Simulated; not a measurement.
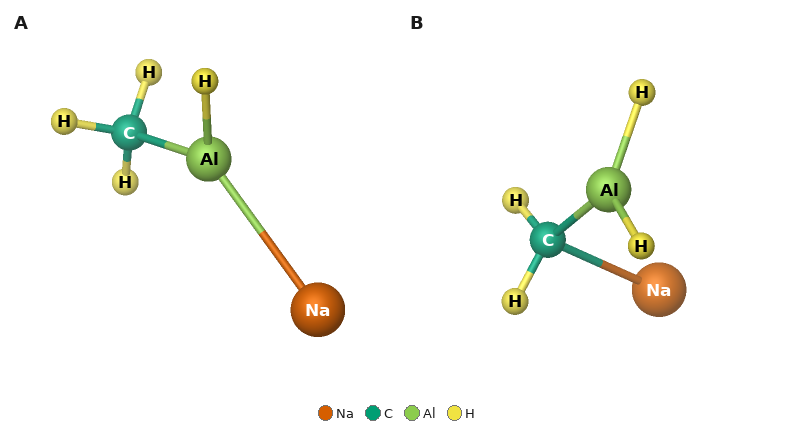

2 stationary structures of one formula. Geometries: PBE0-D4/def2-TZVP. Electronic energies: RHF-CCSD(T) (frozen core)/def2-TZVPP, without zero-point energy. No frequency run is at hand to confirm each as a minimum. Each is one conformer, not always the lowest.

> Rank them by energy, lowest first.

A is lowest; B lies 5.3 kcal/mol above it (Cs).

Give E(B) − E(A) in kcal/mol at these levels too: ωB97M-V/def2-TZVPP; PBE0-D4/def2-TZVPP; B3LYP-D4/def2-TZVPP; r2SCAN-D4/def2-TZVPP; PBE-D4/def2-TZVPP; RHF-CCSD(T) (frozen core)/def2-TZVPP; PBE0-D4/def2-TZVP.

```tsv
level	E(B) − E(A) (kcal/mol)
ωB97M-V/def2-TZVPP	+5.0
PBE0-D4/def2-TZVPP	+8.2
B3LYP-D4/def2-TZVPP	+5.7
r2SCAN-D4/def2-TZVPP	+4.6
PBE-D4/def2-TZVPP	+7.1
RHF-CCSD(T) (frozen core)/def2-TZVPP	+5.3
PBE0-D4/def2-TZVP	+8.1
```

Timing: 14 timed runs behind this (inputs of 7 atoms) needed 1.5 to 18 s of wall time each (median 2.5 s), on 2 threads of Intel Xeon Platinum 8488C. The hosts were shared, and the program was a development build.
